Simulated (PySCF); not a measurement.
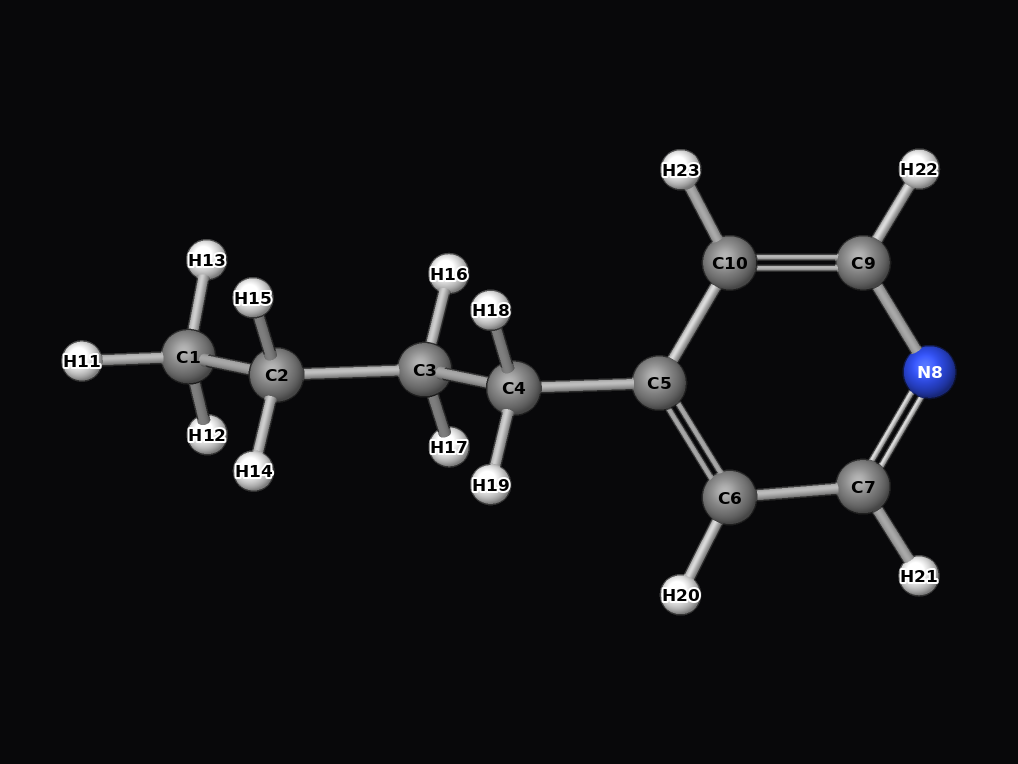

The questions are on IAO charges. The geometry was computed by an optimisation with PBE0-D3(BJ)/def2-SVP. No frequency run is at hand to confirm it as a minimum. Properties computed with PBE0/pcSseg-1 in acetone (IEF-PCM) (PySCF 2.14.0).

List the IAO charges.

```json
{"atom": "C1", "value (e)": "−0.41"}
{"atom": "C2", "value (e)": "−0.24"}
{"atom": "C3", "value (e)": "−0.24"}
{"atom": "C4", "value (e)": "−0.26"}
{"atom": "C5", "value (e)": "0.05"}
{"atom": "C6", "value (e)": "−0.19"}
{"atom": "C7", "value (e)": "−0.02"}
{"atom": "N8", "value (e)": "−0.33"}
{"atom": "C9", "value (e)": "−0.02"}
{"atom": "C10", "value (e)": "−0.19"}
{"atom": "H11", "value (e)": "0.14"}
{"atom": "H12", "value (e)": "0.13"}
{"atom": "H13", "value (e)": "0.13"}
{"atom": "H14", "value (e)": "0.13"}
{"atom": "H15", "value (e)": "0.13"}
{"atom": "H16", "value (e)": "0.13"}
{"atom": "H17", "value (e)": "0.13"}
{"atom": "H18", "value (e)": "0.14"}
{"atom": "H19", "value (e)": "0.14"}
{"atom": "H20", "value (e)": "0.16"}
{"atom": "H21", "value (e)": "0.16"}
{"atom": "H22", "value (e)": "0.16"}
{"atom": "H23", "value (e)": "0.16"}
```

Run time: the PBE0/pcSseg-1 NMR shielding run behind this (23 atoms in its input) needed 93 s on one thread (processor not recorded).
